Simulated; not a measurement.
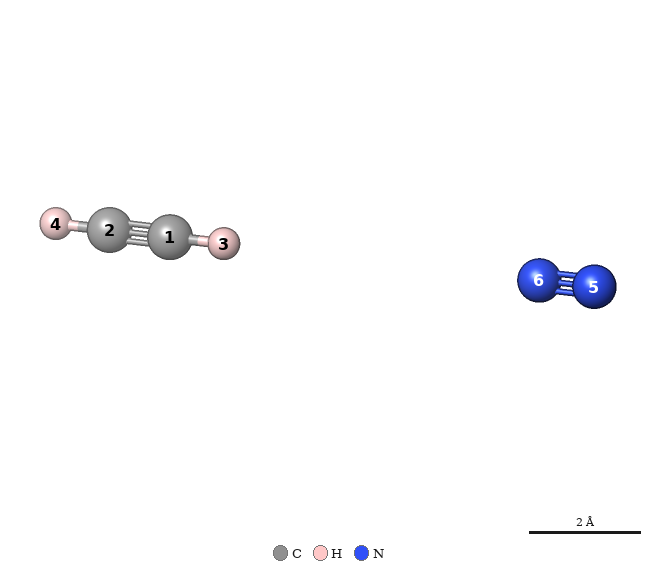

Simulated data, not a measurement (program: the program).

Orthographic view. Atoms fade into the background with distance from the viewer. Geometry: a pair of rigid molecules at a changed separation.

Give the distance matrix in Å.

```
atom    C1    C2    H3     H4    N5    N6
  C1  0.00                               
  C2  1.20  0.00                         
  H3  1.07  2.26  0.00                   
  H4  2.26  1.06  3.33   0.00            
  N5  8.41  9.61  7.35  10.67  0.00      
  N6  7.32  8.52  6.26   9.58  1.09  0.00
```

Run time: the PBE-D4/def2-TZVPPD run behind this (6 atoms in its input) took 0.75 s of wall time on 2 threads (processor not recorded). The program was a development build.
